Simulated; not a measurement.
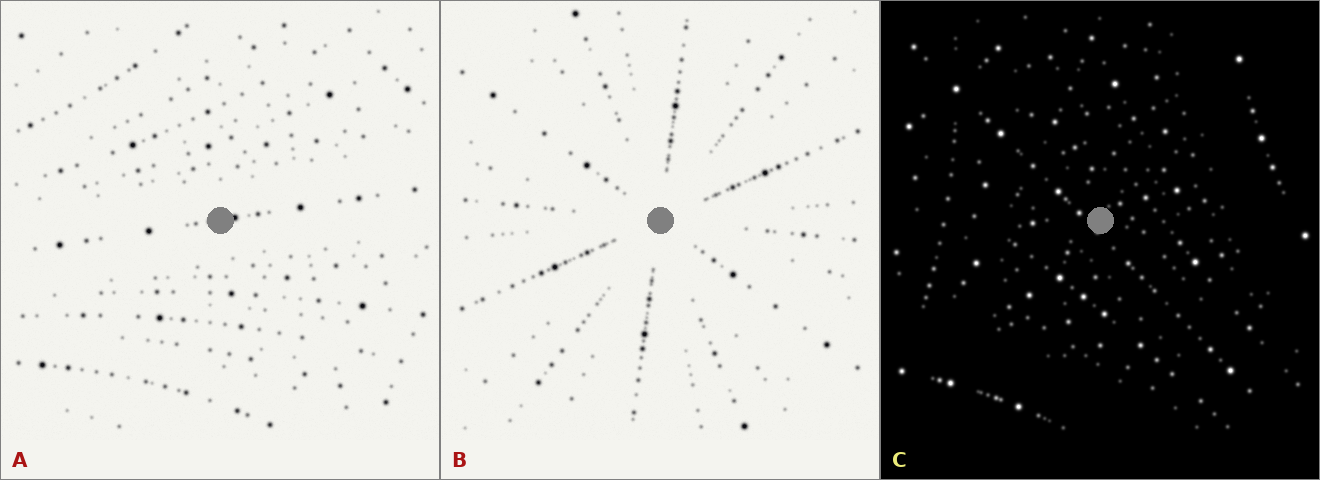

Simulated back-reflection Laue patterns (white X-rays, 0.45 to 2.2 Å, flat plate covering ±45° about the beam, kinematic intensities, seen from the source). Crystal: At, space group Cmce (No. 64), a = 8.580 Å, b = 4.771 Å, c = 10.255 Å. Structure: coordinates from a relaxation at fixed volume with DFT r2SCAN, scalar-relativistic, plane waves, PAW.

```json
{"atom": "At", "site": "8f", "symmetry": "m..", "x": "0.0000", "y": "0.6677", "z": "0.6238"}
```

The directions [001], [101], [111] point towards the source, in some order. Which is which?

A: [101], symmetry m (one mirror line). B: [001], symmetry 2mm (a twofold axis with two mirror lines). C: [111], symmetry 1 (no symmetry). The Laue class is mmm.

The r2SCAN fixed-volume relaxation behind this (4 atoms in its input) needed 25 s (wall time) on 8 threads (processor not recorded). The program was a development build.
